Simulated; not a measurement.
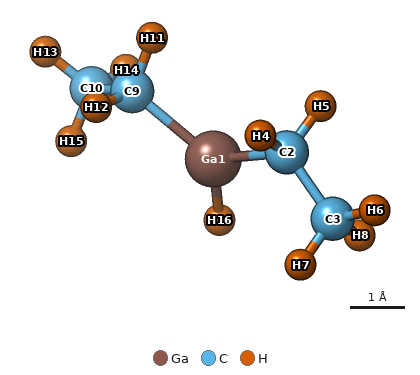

The input geometry of run A (ball-and-stick view, seen at a tilt; atoms are numbered from 1 in the order of the input). Sticks mark near contacts.

## C$_{4}$H$_{11}$Ga: one change and its effect

System: C$_{4}$H$_{11}$Ga.
Method of run A: RKS r2SCAN-D4/def2-TZVP.

The geometry comes from this level: PBE-D4/def2-SVP. Text and figures count atoms from 1; the logs count them from 0 in places.

### Input, run A
```yaml
crystal:
  periodic: [false, false, false]
  atoms:
    - {symbol: Ga, position_ang: [-0.208195, -0.367734, 0.003952]}
    - {symbol: C, position_ang: [1.750122, -0.356559, 0.378780]}
    - {symbol: C, position_ang: [2.308871, -1.596318, 1.088326]}
    - {symbol: H, position_ang: [1.992391, 0.574584, 0.937700]}
    - {symbol: H, position_ang: [2.238339, -0.221509, -0.615151]}
    - {symbol: H, position_ang: [3.413222, -1.552762, 1.211066]}
    - {symbol: H, position_ang: [1.876743, -1.720747, 2.103322]}
    - {symbol: H, position_ang: [2.078947, -2.528702, 0.531063]}
    - {symbol: C, position_ang: [-1.196385, 1.311574, -0.419083]}
    - {symbol: C, position_ang: [-2.578386, 1.138523, -1.061270]}
    - {symbol: H, position_ang: [-0.536390, 1.954054, -1.043571]}
    - {symbol: H, position_ang: [-1.280260, 1.856552, 0.550604]}
    - {symbol: H, position_ang: [-3.098067, 2.109221, -1.216888]}
    - {symbol: H, position_ang: [-2.513450, 0.645104, -2.053586]}
    - {symbol: H, position_ang: [-3.246147, 0.507141, -0.438227]}
    - {symbol: H, position_ang: [-1.001357, -1.752421, 0.042952]}
basis:
  gaussian: {orbitals: def2-TZVP, initial_orbitals: start.molden}
hamiltonian: {xc: r2scan, dispersion: d4}
scf: {omitted_lower_state_checks: [starts]}
output: {orbitals: {seedname: orbitals}}
```

Command:
```bash
dft run in.yaml --threads 2 --pin off --events-out ev --progress --plain --max-ram 32768MiB --backend cpu
```

Hardware: 2 CPU threads, shared host.

### Output (run A)
```
Functional definition: r2SCAN
  parameter k0 = 0.174
  parameter k1 = 0.065
  parameter a1 = 4.9479
  exchange = r2scan_x(k0 = k0, k1 = k1, a1 = a1)
  correlation = r2scan_c
these checks for a lower state are left out or cut short: starts
1572 factors; their error is unknown
mean field evaluation 1: about -56703.7612 eV, gradient 6.7e0 eV
mean field evaluation 2: about -56703.8110 eV, gradient 5.5e-2 eV
mean field evaluation 4: about -56703.7615 eV, gradient 4.1e-4 eV
mean field -56703.76147727 eV, -2083.8247990999 hartree, gradient 2.3e-5 eV, S^2 0.000000; 0 other end points of the search recorded, 0 dependent functions left out
reference -56703.76149260 eV, -2083.8247996630 hartree; 33, 33 occupied and 205, 205 virtual orbitals, 1572 factors
Total energy: -56703.83761324 eV, -2083.8275970450 hartree
Checks for a lower state left out: starts
```

The input of run B differs as follows (lines with − go, lines with + come):
```diff
+magnetization: {spin_polarized: true, initial_magnetization: 2}
```

What does this change do to the results?

With the same method and basis, run B lies 93.1 kcal/mol higher. The HOMO goes from −6.09 to −2.25 eV. The LUMO goes from −1.54 to −6.06 eV. Where the LUMO lies below the HOMO, the two belong to different spins, or the levels aren't filled from the bottom.

### Output (run B)
```
Functional definition: r2SCAN
  parameter k0 = 0.174
  parameter k1 = 0.065
  parameter a1 = 4.9479
  exchange = r2scan_x(k0 = k0, k1 = k1, a1 = a1)
  correlation = r2scan_c
these checks for a lower state are left out or cut short: starts
1572 factors; their error is unknown
mean field evaluation 1: about -56699.7194 eV, gradient 4.8e0 eV
mean field evaluation 2: about -56699.7782 eV, gradient 7.5e-2 eV
mean field evaluation 4: about -56699.7247 eV, gradient 1.0e-3 eV
mean field evaluation 8: about -56699.7247 eV, gradient 1.0e-5 eV
mean field -56699.72470501 eV, -2083.6764504552 hartree, gradient 1.0e-5 eV, S^2 2.013926; 0 other end points of the search recorded, 0 dependent functions left out
reference -56699.72472389 eV, -2083.6764511492 hartree; 34, 32 occupied and 204, 206 virtual orbitals, 1572 factors
Total energy: -56699.80084453 eV, -2083.6792485312 hartree
Checks for a lower state left out: starts
```

### The two runs side by side

```csv
quantity,run A,run B
outcome,converged,converged
total energy (hartree),−2083.827597,−2083.679249
HOMO (eV),−6.09,−2.25
LUMO (eV),−1.54,−6.06
basis functions,238,238
⟨S²⟩,–,2.014
wall time (shared host),6.5 s,15 s
```

Hardware used for the timed runs behind this: 2 threads of AMD EPYC 7R13. The machines were shared, and the program was a development build.
